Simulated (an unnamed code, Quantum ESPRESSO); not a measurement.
# Band edges of In2S2, 1 layer under strain, part 2 of 2

Aim: band edges, gap and stiffness of In2S2, 1 layer under biaxial strain.

Quantum ESPRESSO 7.5; plane-wave DFT, PBE, GBRV ultrasoft pseudopotentials; geometry by the unnamed code with PAW datasets.

So far: The structure; Geometry from the unnamed code.

### Step 3. The script

Under ESM bc1 levels count from the vacuum, or from the mean of the two vacuum levels where the sheet has a dipole, so band edges at unlike strains can be compared.

Level of this step: plane-wave DFT, PBE, GBRV ultrasoft pseudopotentials (Quantum ESPRESSO 7.5).

run.py reads:

```python
import json
import numpy as np
from ase import Atoms
from ase.calculators.espresso import Espresso, EspressoProfile

profile = EspressoProfile(command='mpirun -n 2 pw.x -nk 2', pseudo_dir='../pseudo')
pseudopotentials = {'In': 'in_pbe_v1.4.uspp.F.UPF', 'S': 's_pbe_v1.4.uspp.F.UPF'}
system = {'ecutwfc': 40, 'ecutrho': 200, 'occupations': 'smearing', 'smearing': 'fd', 'degauss': 0.002}


def calculator(name, kpts, **extra):
    data = dict(control=dict(tprnfor=True, verbosity='high', disk_io='none'),
                system=system | extra,
                electrons=dict(conv_thr=1e-09, mixing_beta=0.4, mixing_mode='plain',
                               electron_maxstep=100))
    return Espresso(profile=profile, directory=name, pseudopotentials=pseudopotentials, kpts=kpts, input_data=data)


def centre(atoms):
    z = atoms.positions[:, 2]
    atoms.positions[:, 2] -= (z.max() + z.min()) / 2  # ESM wants the slab about z = 0
    return atoms

sheet = Atoms(
    ['S', 'In', 'In', 'S'],
    scaled_positions=[
        [0.3333333333, 0.6666666667, 0.3707459476],
        [0.0000000000, 0.0000000000, 0.4294380745],
        [0.0000000000, 0.0000000000, 0.5705618326],
        [0.3333333333, 0.6666666667, 0.6292541454]],
    cell=[
        [3.922114728673, 0.000000000000, 0.000000000000],
        [-1.961057364337, 3.396650991588, 0.000000000000],
        [0.000000000000, 0.000000000000, 20.012556098200]],
    pbc=True)

rows = []
for strain in [-0.03, -0.015, 0.0, 0.015, 0.03]:
    atoms = sheet.copy()
    atoms.set_cell(sheet.cell.array * [[1 + strain], [1 + strain], [1]], scale_atoms=True)
    atoms = centre(atoms)
    atoms.calc = calculator(f's{strain:+.3f}', (12, 12, 1), assume_isolated='esm', esm_bc='bc1', nbnd=23)
    energy = atoms.get_potential_energy()
    levels = np.array([atoms.calc.get_eigenvalues(kpt=i) for i in range(len(atoms.calc.get_ibz_k_points()))])
    top, bottom = levels[:, 18].max(), levels[:, 19].min()
    direct = (levels[:, 19] - levels[:, 18]).min()
    rows.append([strain, energy, top, bottom, direct])
    print(f'strain {strain:+.3f}: E = {energy:.5f} eV, valence top {top:.3f}, conduction bottom {bottom:.3f}, '
          f'gap {bottom - top:.3f}, least direct gap {direct:.3f} eV')

x, energy, top, bottom, direct = np.array(rows).T
area = np.linalg.norm(np.cross(*sheet.cell[:2]))
stiffness = np.polyfit(x, energy, 2)[0] / area * 16.0218  # C11 + C12, heights clamped
print(f'valence and conduction edges move by {np.polyfit(x, top, 1)[0]:.2f} and {np.polyfit(x, bottom, 1)[0]:.2f} eV per unit biaxial strain')
print(f'C11 + C12 with clamped heights: {stiffness:.1f} N/m')
json.dump(dict(rows=rows, stiffness=stiffness), open('result.json', 'w'))
```

Run with:

```
$ OMP_NUM_THREADS=1 python run.py
```

The log of the run:

```text
strain -0.030: E = -4289.84803 eV, valence top -6.357, conduction bottom -4.343, gap 2.014, least direct gap 2.125 eV
strain -0.015: E = -4289.91717 eV, valence top -6.352, conduction bottom -4.526, gap 1.826, least direct gap 1.919 eV
strain +0.000: E = -4289.93786 eV, valence top -6.345, conduction bottom -4.704, gap 1.641, least direct gap 1.724 eV
strain +0.015: E = -4289.91608 eV, valence top -6.341, conduction bottom -4.875, gap 1.466, least direct gap 1.544 eV
strain +0.030: E = -4289.85722 eV, valence top -6.340, conduction bottom -5.037, gap 1.304, least direct gap 1.379 eV
valence and conduction edges move by 0.30 and -11.57 eV per unit biaxial strain
C11 + C12 with clamped heights: 114.0 N/m
```

The input that ASE wrote for the first run, and its log:

```
&CONTROL
   verbosity        = 'high'
   tprnfor          = .true.
   disk_io          = 'none'
   pseudo_dir       = '../pseudo'
/
&SYSTEM
   nbnd             = 23
   ecutwfc          = 40
   ecutrho          = 200
   occupations      = 'smearing'
   degauss          = 0.002
   smearing         = 'fd'
   assume_isolated  = 'esm'
   esm_bc           = 'bc1'
   ntyp             = 2
   nat              = 4
   ibrav            = 0
/
&ELECTRONS
   electron_maxstep = 100
   conv_thr         = 1e-09
   mixing_mode      = 'plain'
   mixing_beta      = 0.4
/
&IONS
/
&CELL
/
&FCP
/
&RISM
/
ATOMIC_SPECIES
S 32.06 s_pbe_v1.4.uspp.F.UPF
In 114.818 in_pbe_v1.4.uspp.F.UPF

K_POINTS automatic
12 12 1  0 0 0

CELL_PARAMETERS angstrom
3.80445128681281 0.00000000000000 0.00000000000000
-1.90222564340689 3.29475146184036 0.00000000000000
0.00000000000000 0.00000000000000 20.01255609820000

ATOMIC_POSITIONS angstrom
S -0.0000000002 2.1965009747 -2.5867049052  
In 0.0000000000 0.0000000000 -1.4121254230  
In 0.0000000000 0.0000000000 1.4121217027  
S -0.0000000002 2.1965009747 2.5867049052
```

```text
Program PWSCF v.7.5 starts
[citation notice left out]

     Parallel version (MPI & OpenMP), running on       2 processor cores
     Number of MPI processes:                 2
     Threads/MPI process:                     1

     MPI processes distributed on     1 nodes
[... 1 line left out ...]

Warning: card &CELL ignored
Warning: card &FCP ignored
Warning: card &RISM ignored

     Current dimensions of program PWSCF are:
     Max number of different atomic species (ntypx) = 10
     Max number of k-points (npk) =  40000
     Max angular momentum in pseudopotentials (lmaxx) =  4
     Message from routine setup:
     using ibrav=0 with symmetry is DISCOURAGED, use correct ibrav instead

     K-points division:     npool     =       2
     Subspace diagonalization in iterative solution of the eigenvalue problem:
     a serial algorithm will be used

     G-vector sticks info
     --------------------
     sticks:   dense  smooth     PW     G-vecs:    dense   smooth      PW
     Sum         721     583    163                80751    57915    9413

     Using Slab Decomposition

     bravais-lattice index     =            0
     lattice parameter (alat)  =       7.1894  a.u.
     unit-cell volume          =    1692.8320 (a.u.)^3
     number of atoms/cell      =            4
     number of atomic types    =            2
     number of electrons       =        38.00
     number of Kohn-Sham states=           23
     kinetic-energy cutoff     =      40.0000  Ry
     charge density cutoff     =     200.0000  Ry
     scf convergence threshold =      1.0E-09
     mixing beta               =       0.4000
     number of iterations used =            8  plain     mixing
     Exchange-correlation=  SLA  PW   PBX  PBC
                           (   1   4   3   4   0   0   0)

     Effective Screening Medium Method
     =================================
     Boundary Conditions: Vacuum-Slab-Vacuum
     total charge in unit cell        =   0.0000
     grid points for fit at edges     =        4

[... 10 lines left out ...]
     PseudoPot. # 1 for S  read from file:
     ../pseudo/s_pbe_v1.4.uspp.F.UPF
     Pseudo is Ultrasoft + core correction, Zval =  6.0
     Generated by new atomic code, or converted to UPF format
     Using radial grid of  907 points,  6 beta functions with:
                l(1) =   0
                l(2) =   0
                l(3) =   1
                l(4) =   1
                l(5) =   2
                l(6) =   2
     Q(r) pseudized with  8 coefficients,  rinner =    1.300   1.300   1.300
                                                       1.300   1.300

     PseudoPot. # 2 for In read from file:
     ../pseudo/in_pbe_v1.4.uspp.F.UPF
     Pseudo is Ultrasoft + core correction, Zval = 13.0
     Generated by new atomic code, or converted to UPF format
     Using radial grid of  889 points,  6 beta functions with:
                l(1) =   0
[... 878 lines left out ...]
     estimated scf accuracy    <          5.6E-10 Ry
     smearing contrib. (-TS)   =      -0.00000000 Ry
     internal energy E=F+TS    =    -315.29804232 Ry

     The total energy is F=E-TS. E is the sum of the following terms:
     one-electron contribution =    1600.18261278 Ry
     hartree contribution      =    -792.07712868 Ry
     xc contribution           =     -92.55311509 Ry
     ewald contribution        =   -1030.85041132 Ry

     convergence has been achieved in  36 iterations

     negative rho (up, down):  1.203E-04 0.000E+00

     Forces acting on atoms (cartesian axes, Ry/au):

     atom    1 type  1   force =     0.00000000    0.00000000   -0.01992923
     atom    2 type  2   force =     0.00000000   -0.00000000    0.02019497
     atom    3 type  2   force =     0.00000000   -0.00000000   -0.02019497
     atom    4 type  1   force =    -0.00000000   -0.00000000    0.01992923
     The non-local contrib.  to forces
     atom    1 type  1   force =     0.00000000   -0.00000000    0.25700329
     atom    2 type  2   force =     0.00000000   -0.00000000   -0.16129066
     atom    3 type  2   force =     0.00000000   -0.00000000    0.16129066
     atom    4 type  1   force =     0.00000000    0.00000000   -0.25700329
     The ionic contribution  to forces
     atom    1 type  1   force =     0.00000000   -0.00000000  -48.66353913
     atom    2 type  2   force =    -0.00000000    0.00000000  -53.95714159
     atom    3 type  2   force =    -0.00000000    0.00000000   53.95711145
     atom    4 type  1   force =     0.00000000   -0.00000000   48.66356927
     The local contribution  to forces
     atom    1 type  1   force =     0.00000000   -0.00000000   48.40047871
     atom    2 type  2   force =    -0.00000000   -0.00000000   54.14134354
     atom    3 type  2   force =    -0.00000000   -0.00000000  -54.14072715
     atom    4 type  1   force =     0.00000000   -0.00000000  -48.40048054
     The core correction contribution to forces
     atom    1 type  1   force =    -0.00000000    0.00000000   -0.01381232
     atom    2 type  2   force =     0.00000000    0.00000000   -0.00231674
     atom    3 type  2   force =     0.00000000    0.00000000    0.00236213
     atom    4 type  1   force =    -0.00000000    0.00000000    0.01381232
     The Hubbard contrib.    to forces
     atom    1 type  1   force =     0.00000000    0.00000000    0.00000000
     atom    2 type  2   force =     0.00000000    0.00000000    0.00000000
     atom    3 type  2   force =     0.00000000    0.00000000    0.00000000
     atom    4 type  1   force =     0.00000000    0.00000000    0.00000000
     The SCF correction term to forces
     atom    1 type  1   force =    -0.00000000   -0.00000000   -0.00004563
     atom    2 type  2   force =     0.00000000   -0.00000000   -0.00008376
     atom    3 type  2   force =     0.00000000   -0.00000000    0.00008376
     atom    4 type  1   force =    -0.00000000   -0.00000000    0.00004563

     Total force =     0.040125     Total SCF correction =     0.000135
     Message from routine punch:
     Nothing written, as per user request (disk_io='none')

[... 1 line left out ...]

[... 1 line left out ...]

[... 1 line left out ...]

[... 3 lines left out ...]

[... 1 line left out ...]

[... 2 lines left out ...]

[... 1 line left out ...]

[... 1 line left out ...]

=------------------------------------------------------------------------------=
   JOB DONE.
=------------------------------------------------------------------------------=
```

Numbers from this step:

```
biaxial stiffness : 114.0 N/m
```

Table of band edge from the vacuum level by biaxial strain:

| biaxial strain (%) | valence top (eV) | conduction bottom (eV) |
| --- | --- | --- |
| -3.00 | -6.36 | -4.34 |
| -1.50 | -6.35 | -4.53 |
| 0.00 | -6.34 | -4.70 |
| 1.50 | -6.34 | -4.87 |
| 3.00 | -6.34 | -5.04 |

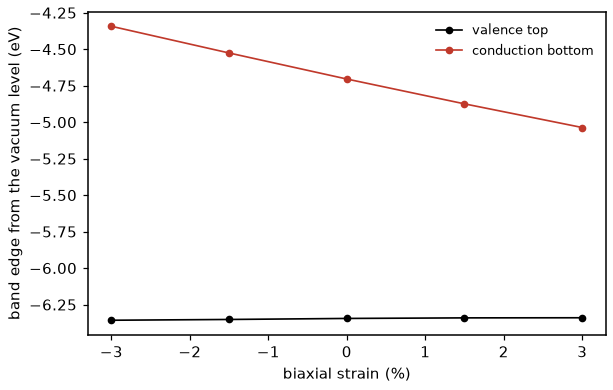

Band edge from the vacuum level, plotted against biaxial strain.

Table of gap by biaxial strain:

| biaxial strain (%) | on the mesh (eV) | least direct (eV) |
| --- | --- | --- |
| -3.00 | 2.01 | 2.13 |
| -1.50 | 1.83 | 1.92 |
| 0.00 | 1.64 | 1.72 |
| 1.50 | 1.47 | 1.54 |
| 3.00 | 1.30 | 1.38 |

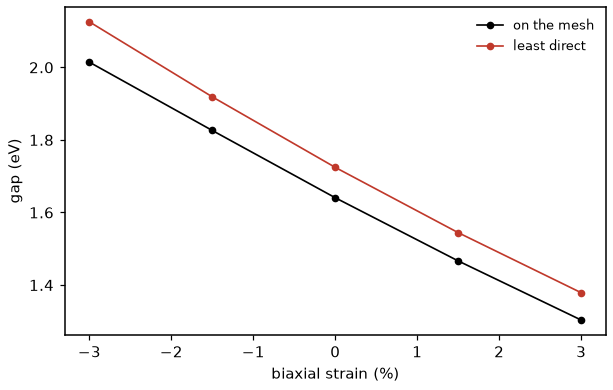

Gap, plotted against biaxial strain.

The energy over the lowest by biaxial strain:

| biaxial strain (%) | energy over the lowest (meV) |
| --- | --- |
| -3.00 | 89.8 |
| -1.50 | 20.7 |
| 0.00 | 0 |
| 1.50 | 21.8 |
| 3.00 | 80.6 |

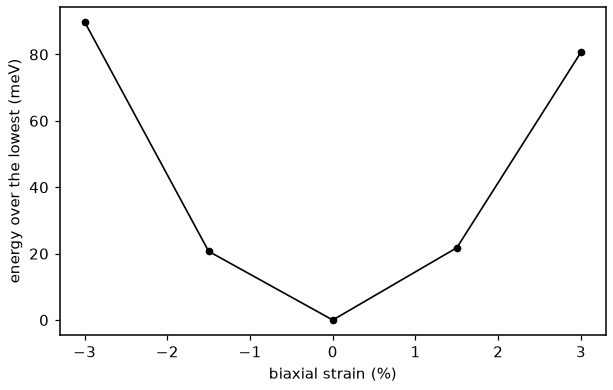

Energy over the lowest, plotted against biaxial strain.

### Step 4. The script: vdW-DF-cx, GBRV ultrasoft

Level of this step: plane-wave DFT, vdW-DF-cx, GBRV ultrasoft pseudopotentials made under PBE (Quantum ESPRESSO 7.5). input_dft overrides the functional of the files.

run.py is the input of step 3 with these lines changed:

```diff
@@ -7,3 +7,3 @@
 pseudopotentials = {'In': 'in_pbe_v1.4.uspp.F.UPF', 'S': 's_pbe_v1.4.uspp.F.UPF'}
-system = {'ecutwfc': 40, 'ecutrho': 200, 'occupations': 'smearing', 'smearing': 'fd', 'degauss': 0.002}
+system = {'ecutwfc': 40, 'ecutrho': 200, 'input_dft': 'vdw-df-cx', 'occupations': 'smearing', 'smearing': 'fd', 'degauss': 0.002}
```

Run with:

```
$ OMP_NUM_THREADS=1 python run.py
```

The log of the run:

```text
strain -0.030: E = -4285.20075 eV, valence top -6.451, conduction bottom -4.498, gap 1.953, least direct gap 2.066 eV
strain -0.015: E = -4285.22584 eV, valence top -6.443, conduction bottom -4.676, gap 1.768, least direct gap 1.862 eV
strain +0.000: E = -4285.20455 eV, valence top -6.434, conduction bottom -4.848, gap 1.585, least direct gap 1.671 eV
strain +0.015: E = -4285.14282 eV, valence top -6.428, conduction bottom -5.014, gap 1.414, least direct gap 1.494 eV
strain +0.030: E = -4285.04601 eV, valence top -6.425, conduction bottom -5.171, gap 1.253, least direct gap 1.331 eV
valence and conduction edges move by 0.46 and -11.23 eV per unit biaxial strain
C11 + C12 with clamped heights: 108.5 N/m
```

Read from the output:

| Quantity | Value |
| --- | --- |
| biaxial stiffness | 108.5 N/m |

The band edge from the vacuum level by biaxial strain:

| biaxial strain (%) | valence top (eV) | conduction bottom (eV) |
| --- | --- | --- |
| -3.00 | -6.45 | -4.50 |
| -1.50 | -6.44 | -4.68 |
| 0.00 | -6.43 | -4.85 |
| 1.50 | -6.43 | -5.01 |
| 3.00 | -6.42 | -5.17 |

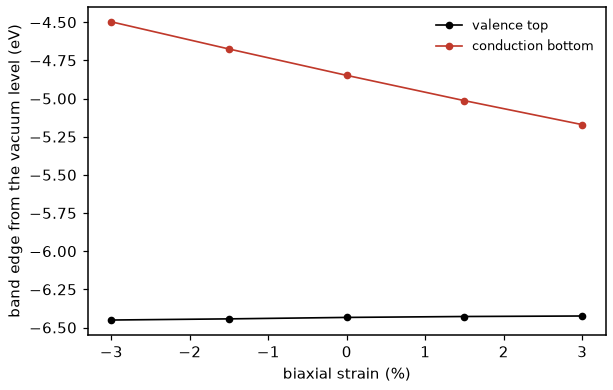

Band edge from the vacuum level against biaxial strain.

The gap by biaxial strain:

| biaxial strain (%) | on the mesh (eV) | least direct (eV) |
| --- | --- | --- |
| -3.00 | 1.95 | 2.07 |
| -1.50 | 1.77 | 1.86 |
| 0.00 | 1.59 | 1.67 |
| 1.50 | 1.41 | 1.49 |
| 3.00 | 1.25 | 1.33 |

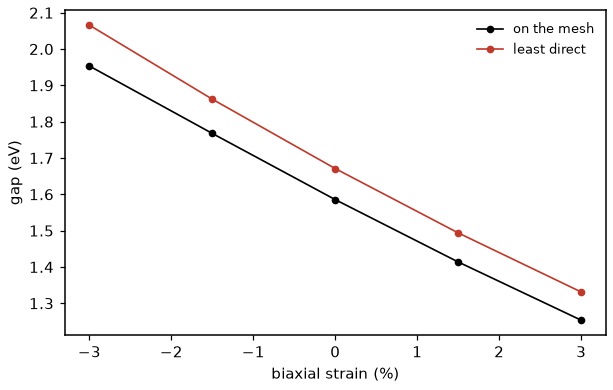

Gap, plotted against biaxial strain.

The energy over the lowest by biaxial strain:

| biaxial strain (%) | energy over the lowest (meV) |
| --- | --- |
| -3.00 | 25.1 |
| -1.50 | 0 |
| 0.00 | 21.3 |
| 1.50 | 83.0 |
| 3.00 | 180 |

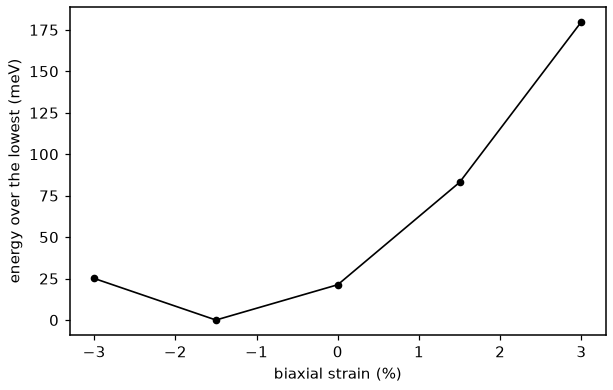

Energy over the lowest against biaxial strain.

### Step 5. By hand

Under equal strain ε in the plane, E = A (C11 + C12) ε². From the points at ±1.5 %: d²E/dε² = (20.69 + 21.78 − 2 × 0.00) meV / 0.015² = 189 eV, and 189/(2 × 13.322 Å²) × 16.02 = 114 N/m.

### Step 6. What came out

```
C11 + C12, heights clamped, PBE, GBRV ultrasoft                                                    : 114 N/m
gap on the mesh at zero strain, PBE, GBRV ultrasoft                                                : 1.64 eV
valence top below the vacuum at zero strain, PBE, GBRV ultrasoft                                   : 6.34 eV
shift of the valence top per unit biaxial strain, PBE, GBRV ultrasoft                              : 0.3 eV
shift of the conduction bottom per unit biaxial strain, PBE, GBRV ultrasoft                        : -11.6 eV
C11 + C12, heights clamped, vdW-DF-cx, GBRV ultrasoft (made under PBE)                             : 109 N/m
gap on the mesh at zero strain, vdW-DF-cx, GBRV ultrasoft (made under PBE)                         : 1.59 eV
valence top below the vacuum at zero strain, vdW-DF-cx, GBRV ultrasoft (made under PBE)            : 6.43 eV
shift of the valence top per unit biaxial strain, vdW-DF-cx, GBRV ultrasoft (made under PBE)       : 0.5 eV
shift of the conduction bottom per unit biaxial strain, vdW-DF-cx, GBRV ultrasoft (made under PBE) : -11.2 eV
```

**Reading.** The sheet's biaxial stiffness comes to 114 N/m and its gap at zero strain to 1.64 eV (PBE, GBRV ultrasoft). From −3 % to +3 % the gap on the mesh goes from 2.01 to 1.30 eV; it is indirect at every strain. Heights are clamped under strain, which makes a sheet with several atomic planes too stiff. Zero strain is the PBE cell; under vdW-DF-cx the energy is lowest near -1.4 %, so its stiffness is taken away from its own minimum. Semilocal gaps are too small. Spin-orbit coupling is left out; depending on the atoms that carry the levels of interest, it can split and shift them by tens to hundreds of meV.

[Logs are printed without paths, hosts, clocks, repeated set-up lines and the standing remarks that a program may print on its own settings, such as how far it seeks lower states.]

[Hosts, paths, dates, database ids (printed as entryN), source tags and the programs' standing remarks are cut or masked in the printed files.]

[Maps of the electrostatic potential energy from the unnamed code leave out the sawtooth potential of an applied field or a dipole correction, so their vacuum need not be flat; planar profiles and work functions include it.]
